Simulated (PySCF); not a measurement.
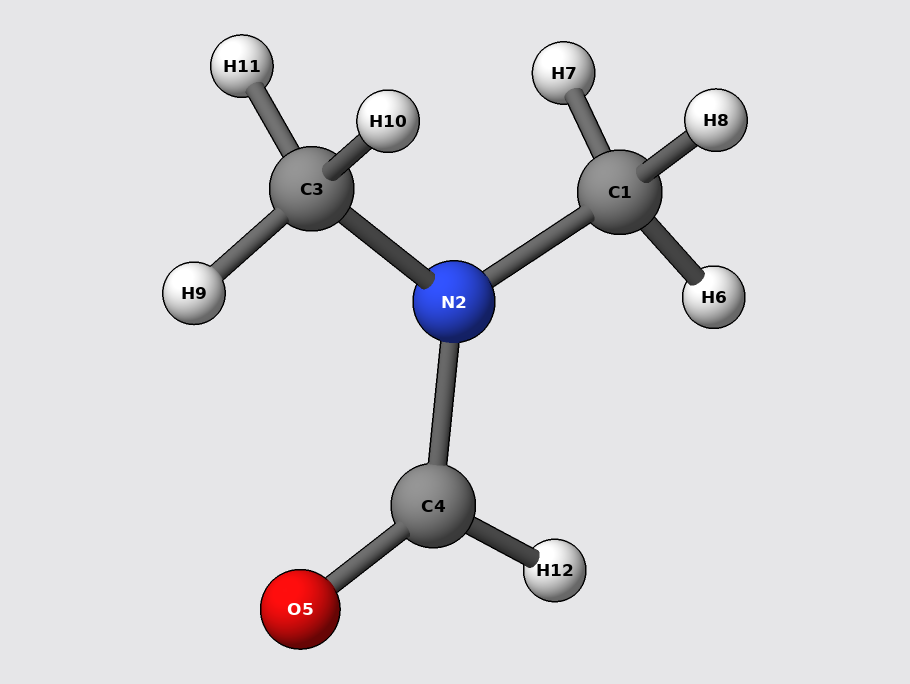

The questions are on isotropic NMR shieldings of the H atoms. The geometry was computed by an optimisation with PBE0-D3(BJ)/def2-TZVP. No frequency run is at hand to confirm it as a minimum. Method: GIAO KT3/pcSseg-2 NMR shielding, non-relativistic, gas phase (PySCF 2.14.0).

Give the isotropic NMR shieldings of the H atoms atom by atom.

| atom | σ (ppm) |
| --- | --- |
| H6 | 28.33 |
| H7 | 28.99 |
| H8 | 28.99 |
| H9 | 26.99 |
| H10 | 29.58 |
| H11 | 29.61 |
| H12 | 23.47 |

Time and hardware: the KT3/pcSseg-2 NMR shielding run behind this needed 75 s of wall time on 2 threads of Intel Xeon at 2.5 GHz. Shared host.
